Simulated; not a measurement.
# Amorphous 62TiO₂–38Al₂O₃ (mol %): distribution of bond angles

Amorphous 62TiO₂–38Al₂O₃ (mol %) at 3.21 g/cm³. 90 atoms were melted at 5000 K with the pair potential of Pedone and co-workers (2006) and cooled to 300 K at 50 K/ps. After that cell and atoms were relaxed with PBE, which took the density from 3.31 to 3.21 g/cm³.

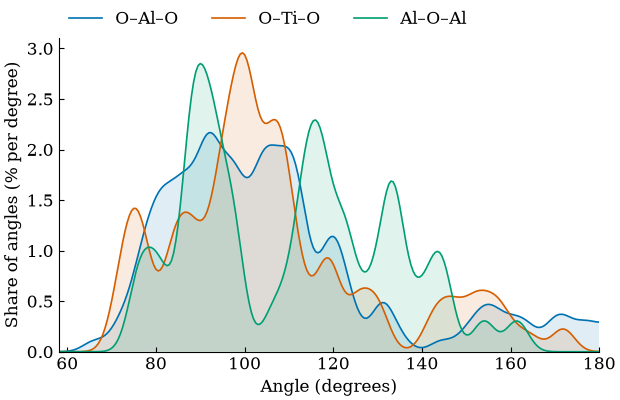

The O–Al–O angles average 106.6° with a standard deviation of 24.9°; 8 of the 18 Al atoms have four neighbours, 7 five and 3 six, counted to 2.6 Å. The O–Ti–O angles average 106.3° with a standard deviation of 23.5°; 8 of the 15 Ti atoms have five neighbours, 5 four and 2 six, counted to 2.5 Å. The Al–O–Al angles average 110.5° with a standard deviation of 21.9°. The curves are smoothed by 2.5°.

Values given without a source come from calculations.

Cost of the run (cell relaxation, PBE, Ti5Al6O19, 90 atoms, k-mesh 1×1×1, cutoff 420 eV): 3.8 min of wall time on 4 threads of Arm Neoverse V2, shared host.
